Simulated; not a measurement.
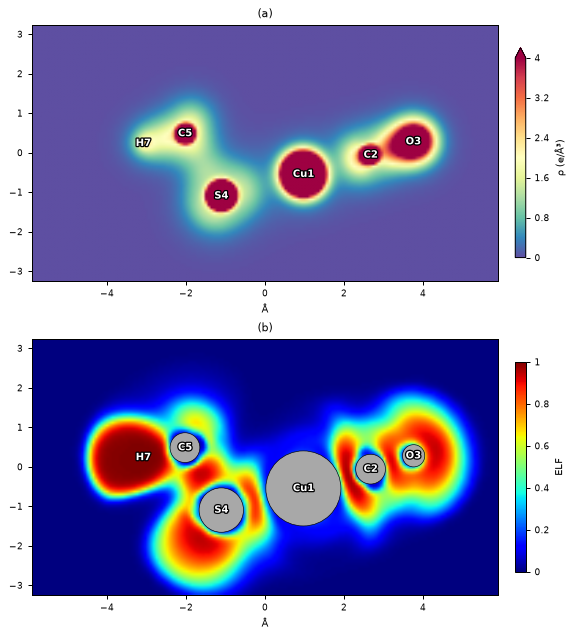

Figure 1: C2H3CuOS (SMILES C[S][Cu]<-[C-]#[O+]). (a) electron density; (b) ELF on the plane of atoms Cu1, S4 and C5. Grey discs cover the atomic cores in the ELF map.

Geometry: GFN2-xTB.

Computed with an electronic-structure code, isolated molecule in a Gaussian basis; Hartree-Fock.

```yaml
atoms:
  - { symbol: Cu, position_ang: [0.4121, -0.9662, 1.0122] }
  - { symbol: C, position_ang: [0.4312, -0.9702, 2.7825] }
  - { symbol: O, position_ang: [0.4333, -0.9503, 3.9238] }
  - { symbol: S, position_ang: [0.3701, -0.9194, -1.1358] }
  - { symbol: C, position_ang: [-0.3147, 0.7194, -1.5738] }
  - { symbol: H, position_ang: [-1.3179, 0.8162, -1.1690] }
  - { symbol: H, position_ang: [-0.3441, 0.7696, -2.6577] }
  - { symbol: H, position_ang: [0.3300, 1.5009, -1.1823] }
```

### Read the bonding off the picture.

The plane passes through Cu, C, O, S and H nuclei. C–O (1.14 Å): ρ is about 4 e/Å³ halfway; the ELF peaks at about 0.90 between the atoms; a short, multiple covalent bond. C–Cu (1.77 Å): the density is about 0.96 e/Å³ at the midpoint; the ELF peaks at about 0.95 in the valence shell of C, 0.6 Å from its nucleus, and is about 0.20 at the midpoint. C–S (1.83 Å): ρ is about 1.2 e/Å³ halfway; the ELF peaks at about 0.95 between the atoms: a shared electron pair. Cu–S (2.15 Å): the density is about 0.68 e/Å³ at the midpoint; the ELF peaks at about 0.85 in the valence shell of S, 0.9 Å from its nucleus, and is about 0.50 at the midpoint. C–H (1.09 Å): ρ is about 2 e/Å³ halfway; the ELF climbs to about 1 towards the hydrogen, as it does in any bond to H: a covalent bond by its length. The ELF also peaks beside O3, away from the bonds: lone-pair regions.

The run behind this (8 atoms in its input) took 9 s of wall time on one thread of Intel Xeon at 2.7 GHz. Command: `dft run molecule.yaml --threads 1 --pin off --max-ram 3480MiB --events-out events.jsonl --progress --plain --runs-dir runs`. The host was shared, so the time is rough. The program was a development build.
